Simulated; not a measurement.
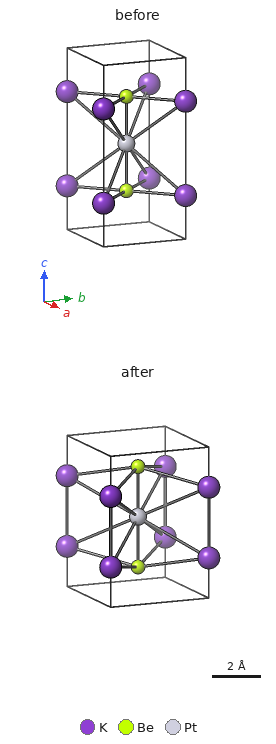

The structure of crystalline K₂Be₂Pt (a generated structure, set up in P4/mmm) (coarse preliminary run) before (top) and after (bottom) a relaxation, at one scale.

Style: ball-and-stick. Shown: the cell of the calculation, slightly off an axis.

The calculation used an electronic-structure code, DFT PBE, scalar-relativistic, plane waves, PAW. (plane-wave cutoff 420 eV; k-point mesh 4 × 4 × 2; occupations gaussian; smearing width 0.1 eV; no spin polarisation; cell and atoms relaxed; force threshold 0.04 eV/Å; at most 70 steps)

Q: Describe what moved and what it gained.

A: The largest moves relative to the cell, 0.48 Å, are those of Be atoms. Largest moves by element: Be 0.48 Å, K 0.17 Å. Pt stays in place. The drawn cell changes as follows: a = b 3.796 → 4.540 Å (+19.6 %), c 7.854 → 6.532 Å (−16.8 %); the volume changes by +19.0 %. Near-neighbour distances that change, for instance: Be–Be 3.777 → 2.189 Å, K–K 4.080 → 3.058 Å, Be–K 2.684 → 3.274 Å, K–K 3.774 → 3.474 Å. New near contacts form: K–K (4.08 → 3.06 Å). Bond angles that change, for instance: K–Be–K 179.9° → 157.4°, K–Be–Pt 90.0° → 78.7°, K–Be–K 90.0° → 87.8°. The space group stays P4/mmm (No. 123). After 9 accepted moves (11 points after the start) the energy has fallen by 671 meV per atom. Largest force component: 0.83 eV/Å at the start, 0.037 eV/Å at the end. The pressure goes from 10.79 to 0.06 GPa. At 2 points the geometry stayed and the basis and grid were re-selected for the new cell (energy shift of 10.2 meV per atom at most each time).

Limits of the set-up: the k-point mesh may be coarse for a cell with partly filled bands.

Cost: the PBE cell relaxation behind this (5 atoms in its input) took 24 s on one thread of Arm Neoverse V2, with a peak memory of 0.38 GiB. Launch command: `dft run input.yaml --threads 1 --pin off --max-ram 2560MiB --backend cpu --events-out ev --progress --plain --runs-dir out`. The host was shared, so the time is rough. The program was a development build.
